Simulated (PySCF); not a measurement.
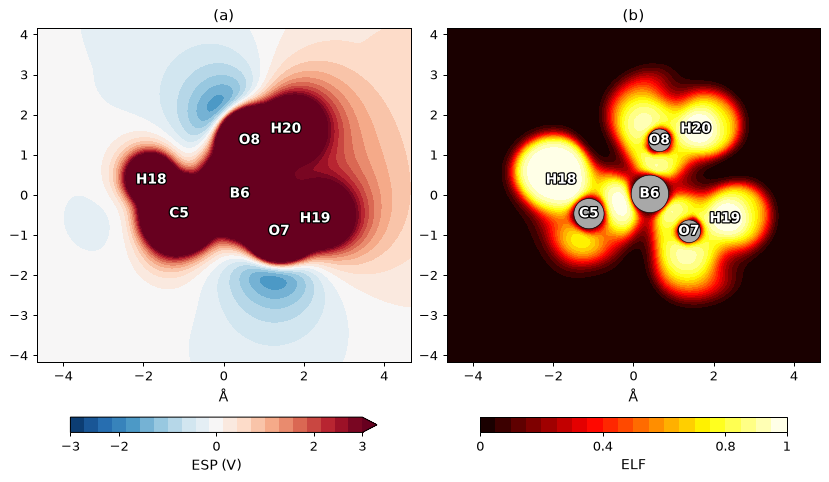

The picture shows: C4H12BNO2 (SMILES CN(C)CCB(O)O). (a) molecular electrostatic potential; (b) ELF on the plane of atoms B6, O8 and H20. Grey discs cover the atomic cores in the ELF map.

Geometry: GFN2-xTB.

Computed with PySCF 2.14.0, PBE0/def2-SVPD, SCF density, gas phase.

```xyz
20

C    -1.4670   -0.7232    0.4784
N    -0.8279    0.4244   -0.1312
C    -1.7923    1.4658   -0.4145
C    -0.0798    0.0740   -1.3286
C     1.0934   -0.8716   -1.0406
B     1.9449   -0.3663    0.2150
O     2.6486    0.7834    0.0955
O     1.9329   -1.1205    1.3415
H    -2.0288   -0.3923    1.3511
H    -2.1597   -1.2367   -0.2091
H    -0.7038   -1.4240    0.8059
H    -2.5562    1.1548   -1.1468
H    -1.2731    2.3393   -0.8073
H    -2.2955    1.7485    0.5094
H     0.3255    1.0053   -1.7308
H    -0.7405   -0.3748   -2.0954
H     1.7142   -0.9007   -1.9364
H     0.7254   -1.8821   -0.8708
H     3.1125    1.0957    0.8735
H     2.4222   -0.7884    2.0960
```

**Describe what can be read from this map.**

The plane passes through C, B, O and H nuclei. B–O (1.35 Å): the ELF peaks at about 0.90 between the atoms, as expected for a polar covalent bond. C–B (1.60 Å): the ELF peaks at about 1 between the atoms (a shared electron pair). O–H (0.96 Å): the ELF climbs to about 1 towards the hydrogen, as it does in any bond to H; a covalent bond by its length. C–H (1.09 Å): the ELF climbs to about 1 towards the hydrogen (an ordinary covalent bond to hydrogen). The ELF also peaks beside O7 and O8, away from the bonds: lone-pair regions. Outside the dense part of the molecule the potential is most negative (−1.7 V) near O7.

Timing: a run of the TDDFT PBE0/def2-SVPD calculation behind this (20 atoms in its input) needed 73 s of wall time on one thread of Intel Xeon Platinum 8488C, with a peak memory of 1 GiB. The host was shared with other jobs.
